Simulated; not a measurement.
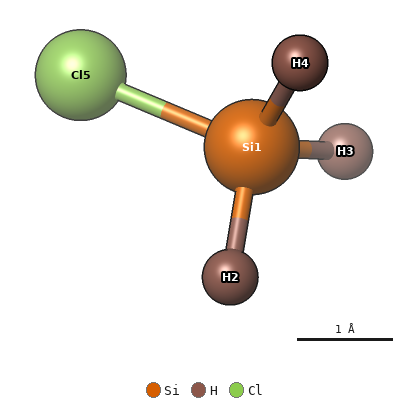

Figure 1. The structure as given in the input (ball-and-stick view, seen at a tilt; atoms are numbered from 1 in the order of the input).

## Nudged elastic band of SiH3Cl

SiH3Cl, computed with RKS B3LYP/def2-SVP.

One setting was made poor on purpose. It belongs to a series of runs on one base structure; here: band between the two ends. Figures and captions count atoms from 1; the log counts them from 0 in places.

**Log**
```
Engine: dft, x86_64-unknown-linux-gnu
Functional definition: B3LYP
  parameter a0 = 0.2
  parameter ax = 0.72
  parameter ac = 0.81
  exchange = (1 - a0 - ax)*slater_x + ax*b88_x + a0*exact_x
  correlation = (1 - ac)*vwn_rpa_c + ac*lyp_c
511 factors; integrals over basis functions are off by at most 1.1e-4 eV
mean field evaluation 1: about -20444.4028 eV, gradient 9.7e0 eV
mean field evaluation 2: about -20444.6210 eV, gradient 5.6e0 eV
mean field evaluation 4: about -20444.6927 eV, gradient 2.3e-1 eV
mean field evaluation 8: about -20444.6933 eV, gradient 7.4e-3 eV
mean field -20444.69333575 eV, -751.3286221779 hartree, gradient 8.4e-6 eV, S^2 0.000000; 0 other end points of the search recorded, 0 dependent functions left out
the calculation of the forces begins
reference -20444.69353436 eV, -751.3286294766 hartree; 17, 17 occupied and 34, 34 virtual orbitals, 511 factors
512 factors; integrals over basis functions are off by at most 1.4e-3 eV
mean field evaluation 16: about -20442.1523 eV, gradient 1.2e1 eV
mean field -20442.58334388 eV, -751.2510814070 hartree, gradient 4.2e-5 eV, S^2 0.000000; 0 other end points of the search recorded, 0 dependent functions left out
the calculation of the forces begins
reference -20442.58354618 eV, -751.2510888412 hartree; 17, 17 occupied and 34, 34 virtual orbitals, 512 factors
NEB end point (image 0): max|allowed force component| = 6.406e-3 eV/Å (the criterion of neb.relax_end_points is 1.000e-2)
NEB end point (image 2): max|allowed force component| = 1.378e-2 eV/Å (the criterion of neb.relax_end_points is 1.000e-2)
512 factors; integrals over basis functions are off by at most 1.3e-3 eV
mean field evaluation 32: about -20440.7757 eV, gradient 2.1e-1 eV
mean field -20440.77630937 eV, -751.1846741136 hartree, gradient 2.2e-5 eV, S^2 0.000000; 0 other end points of the search recorded, 0 dependent functions left out
the calculation of the forces begins
reference -20440.77650527 eV, -751.1846813126 hartree; 17, 17 occupied and 34, 34 virtual orbitals, 512 factors
NEB iter   1: max|band force component| = 2.016e0 eV/Å  barrier→ = 3.9170 eV  barrier← = 1.8070 eV  Δτ_max = 0.2000 Å  (68 SCF iters)
these checks for a lower state are left out or cut short: starts, cluster_reference, orbital_swaps, neighbouring_geometries, increment
513 factors; integrals over basis functions are off by at most 9.3e-4 eV
mean field -20441.74147561 eV, -751.2201433186 hartree, gradient 2.2e-5 eV, S^2 0.000000; 0 other end points of the search recorded, 0 dependent functions left out
the calculation of the forces begins
reference -20441.74167512 eV, -751.2201506505 hartree; 17, 17 occupied and 34, 34 virtual orbitals, 513 factors
NEB iter   2: max|band force component| = 2.239e0 eV/Å  barrier→ = 2.9519 eV  barrier← = 0.8419 eV  Δτ_max = 0.1837 Å  (26 SCF iters)
these checks for a lower state are left out or cut short: starts, cluster_reference, orbital_swaps, neighbouring_geometries, increment
513 factors; integrals over basis functions are off by at most 6.3e-4 eV
mean field -20442.21413255 eV, -751.2375131407 hartree, gradient 2.3e-5 eV, S^2 0.000000; 0 other end points of the search recorded, 0 dependent functions left out
the calculation of the forces begins
reference -20442.21433319 eV, -751.2375205142 hartree; 17, 17 occupied and 34, 34 virtual orbitals, 513 factors
NEB iter   3: max|band force component| = 6.273e-1 eV/Å  barrier→ = 2.4792 eV  barrier← = 0.3692 eV  Δτ_max = 0.0560 Å  (24 SCF iters)
these checks for a lower state are left out or cut short: starts, cluster_reference, orbital_swaps, neighbouring_geometries, increment
513 factors; integrals over basis functions are off by at most 6.1e-4 eV
mean field -20442.07421659 eV, -751.2323713242 hartree, gradient 4.7e-5 eV, S^2 0.000000; 0 other end points of the search recorded, 0 dependent functions left out
the calculation of the forces begins
reference -20442.07441803 eV, -751.2323787269 hartree; 17, 17 occupied and 34, 34 virtual orbitals, 513 factors
NEB iter   4: max|band force component| = 4.005e-1 eV/Å  barrier→ = 2.6191 eV  barrier← = 0.5091 eV  Δτ_max = 0.0264 Å  (22 SCF iters)
these checks for a lower state are left out or cut short: starts, cluster_reference, orbital_swaps, neighbouring_geometries, increment
513 factors; integrals over basis functions are off by at most 6.1e-4 eV
mean field evaluation 64: about -20442.0805 eV, gradient 1.3e-2 eV
mean field -20442.08047031 eV, -751.2326011442 hartree, gradient 2.9e-5 eV, S^2 0.000000; 0 other end points of the search recorded, 0 dependent functions left out
the calculation of the forces begins
reference -20442.08067184 eV, -751.2326085503 hartree; 17, 17 occupied and 34, 34 virtual orbitals, 513 factors
NEB iter   5: max|band force component| = 2.048e-1 eV/Å  barrier→ = 2.6129 eV  barrier← = 0.5029 eV  Δτ_max = 0.0175 Å  (22 SCF iters)
these checks for a lower state are left out or cut short: starts, cluster_reference, orbital_swaps, neighbouring_geometries, increment
513 factors; integrals over basis functions are off by at most 6.3e-4 eV
mean field -20442.08038200 eV, -751.2325978986 hartree, gradient 2.2e-5 eV, S^2 0.000000; 0 other end points of the search recorded, 0 dependent functions left out
the calculation of the forces begins
reference -20442.08058365 eV, -751.2326053094 hartree; 17, 17 occupied and 34, 34 virtual orbitals, 513 factors
NEB iter   6: max|band force component| = 5.663e-2 eV/Å  barrier→ = 2.6130 eV  barrier← = 0.5030 eV  Δτ_max = 0.0022 Å  (22 SCF iters)
these checks for a lower state are left out or cut short: starts, cluster_reference, orbital_swaps, neighbouring_geometries, increment
513 factors; integrals over basis functions are off by at most 6.4e-4 eV
mean field -20442.07983921 eV, -751.2325779517 hartree, gradient 4.9e-5 eV, S^2 0.000000; 0 other end points of the search recorded, 0 dependent functions left out
the calculation of the forces begins
reference -20442.08004090 eV, -751.2325853636 hartree; 17, 17 occupied and 34, 34 virtual orbitals, 513 factors
513 factors; integrals over basis functions are off by at most 6.4e-4 eV
mean field -20442.07983921 eV, -751.2325779517 hartree, gradient 4.9e-5 eV, S^2 0.000000; 1 other end points of the search recorded, 0 dependent functions left out
the calculation of the forces begins
reference -20442.08004090 eV, -751.2325853636 hartree; 17, 17 occupied and 34, 34 virtual orbitals, 513 factors
NEB iter   7: max|band force component| = 3.318e-2 eV/Å  barrier→ = 2.6135 eV  barrier← = 0.5035 eV  Δτ_max = 0.0000 Å  (41 SCF iters)
```

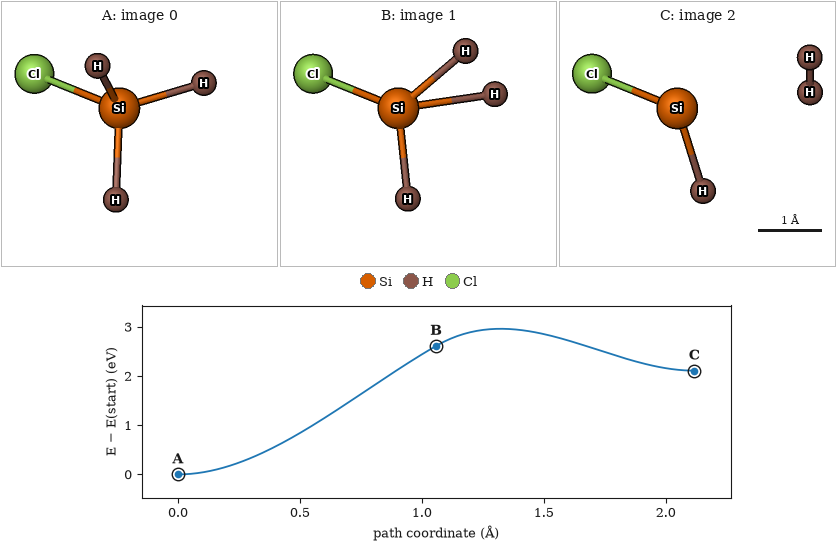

Figure 2. Images of the last band (counted from 0; ball-and-stick, seen at a tilt) above the energy along the path; the line is a cubic interpolation that uses the forces. The highest image is number 1, 2.613 eV above the start and 0.504 eV above the end; the end lies 2.110 eV above the start. The path is 2.12 Å long. The band converged in 7 iterations.

```
Total energy: -20442.08004090 eV, -751.2325853636 hartree
Atom 0 at     0.258530    -0.029253    -0.288812 Å, force     0.444807    -0.070634     1.968975 eV/Å
Atom 1 at     0.631316     0.132781     1.324898 Å, force    -1.293936    -0.208861    -0.061689 eV/Å
Atom 2 at     1.634373    -0.083845     0.381566 Å, force     0.044244    -0.111643    -1.686199 eV/Å
Atom 3 at    -0.652616     1.123971    -0.205060 Å, force     0.340445     0.381658    -0.295631 eV/Å
Atom 4 at    -0.980404    -1.690354    -0.581792 Å, force     0.464439     0.009480     0.074544 eV/Å
Dipole moment:     0.170522     0.192308    -0.066823 e Å
this run last wrote the band of iteration 7 to [file]
```

**The last band as extended XYZ (Å, eV, eV/Å)**
```
5
Properties=species:S:1:pos:R:3:forces:R:3 image=0 energy=-20444.69334
Si    0.2382   -0.0073    0.1686    0.0062  -0.0064   0.0044
H     0.2316   -0.0299    1.6552    0.0000   0.0021   0.0018
H     1.6377   -0.0299   -0.3329    0.0017   0.0021  -0.0006
H    -0.4578    1.2107   -0.3237   -0.0040   0.0029  -0.0028
Cl   -0.7586   -1.6903   -0.5364   -0.0039  -0.0007  -0.0028
5
Properties=species:S:1:pos:R:3:forces:R:3 image=1 energy=-20442.07984
Si    0.2585   -0.0293   -0.2888    0.4448  -0.0706   1.9690
H     0.6313    0.1328    1.3249   -1.2939  -0.2089  -0.0617
H     1.6344   -0.0838    0.3816    0.0442  -0.1116  -1.6862
H    -0.6526    1.1240   -0.2051    0.3404   0.3817  -0.2956
Cl   -0.9804   -1.6904   -0.5818    0.4644   0.0095   0.0745
5
Properties=species:S:1:pos:R:3:forces:R:3 image=2 energy=-20442.58334
Si    0.0402    0.0376   -0.9964   -0.0044  -0.0057   0.0091
H     1.0838    0.1773    1.4097    0.0063  -0.0035  -0.0138
H     1.6332   -0.0260    0.9150   -0.0022   0.0022   0.0111
H    -0.7644    0.9637   -0.0719   -0.0026   0.0053  -0.0027
Cl   -1.1017   -1.6993   -0.6256    0.0028   0.0017  -0.0037
```

The run was set up as follows.

**Input file**
```yaml
crystal:
  periodic: [false, false, false]
  atoms:
    - { symbol: Si, position_ang: [0.238212, -0.00726, 0.168572] }
    - { symbol: H, position_ang: [0.231642, -0.029888, 1.655201] }
    - { symbol: H, position_ang: [1.637712, -0.029914, -0.332935] }
    - { symbol: H, position_ang: [-0.457767, 1.210657, -0.32366] }
    - { symbol: Cl, position_ang: [-0.7586, -1.690295, -0.536378] }
basis:
  gaussian: { orbitals: def2-SVP }
hamiltonian:
  xc: b3lyp
neb:
  order_check: false
  images: 1
  f_tol: 0.05
  max_iterations: 60
  climbing: false
  final_atoms:
    - { symbol: Si, position_ang: [0.04018121, 0.03757517, -0.9964171] }
    - { symbol: H, position_ang: [1.08383331, 0.17734793, 1.40974898] }
    - { symbol: H, position_ang: [1.63324913, -0.02604533, 0.91503589] }
    - { symbol: H, position_ang: [-0.76435187, 0.96373301, -0.07194854] }
    - { symbol: Cl, position_ang: [-1.10171278, -1.69931078, -0.62561923] }
  initial_path:
    images:
      - { positions_ang: [[0.238212, -0.00726, 0.168572], [0.231642, -0.029888, 1.655201], [1.637712, -0.029914, -0.332935], [-0.457767, 1.210657, -0.32366], [-0.7586, -1.690295, -0.536378]] }
      - { positions_ang: [[-0.00015094, -0.00036705, -0.00010449], [0.99925666, 0.00228894, 1.32528712], [1.5825508, 0.00229082, 0.50078297], [-0.68948887, 1.1896162, -0.48745318], [-1.00096865, -1.7405289, -0.70771242]] }
      - { positions_ang: [[0.04018121, 0.03757517, -0.9964171], [1.08383331, 0.17734793, 1.40974898], [1.63324913, -0.02604533, 0.91503589], [-0.76435187, 0.96373301, -0.07194854], [-1.10171278, -1.69931078, -0.62561923]] }
```

Launched with:
```bash
dft run input.yaml --threads 1 --pin off --max-ram 2048MiB --backend cpu --events-out ev --progress --plain --runs-dir out
```

**Summary**

| quantity | value |
| --- | --- |
| outcome | converged |
| highest image above the start | 2.614 eV |
| highest image above the end | 0.503 eV |
| hardware | 1 thread of Intel Xeon (Sapphire Rapids), 192 GiB of memory available, shared host |
| wall time | 7.8 s |
| peak memory | 0.12 GiB |

**Remarks**

A deliberately poor setting: few images. Whether the highest image is a saddle point, and of what order, was not checked.
